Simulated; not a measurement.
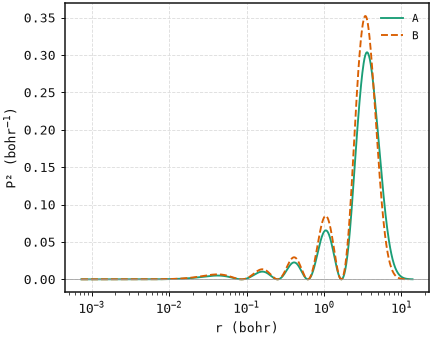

Two charge states of thulium were computed: Tm in [Xe] 4f11 6s2 6p2; Tm⁺ in [Xe] 4f11 6s2 6p1. Computed with the in-house radial solver: scalar-relativistic Kohn-Sham, SCAN, spin-unpolarised, spherical densities, finite nucleus.

The plot shows P² of the 6p orbital in both runs (large components where relativistic).

Which curve belongs to which run?

A is Tm in [Xe] 4f11 6s2 6p2 (⟨r⟩ = 4.24 bohr, eigenvalue −3.13 eV); B is Tm⁺ in [Xe] 4f11 6s2 6p1 (⟨r⟩ = 3.84 bohr, eigenvalue −8.00 eV). Fewer electrons screen less, so the orbital shrinks.

Of two timed runs behind this, the shorter took 0.4 s of wall time and the longer 0.42 s, on one thread (processor not recorded).
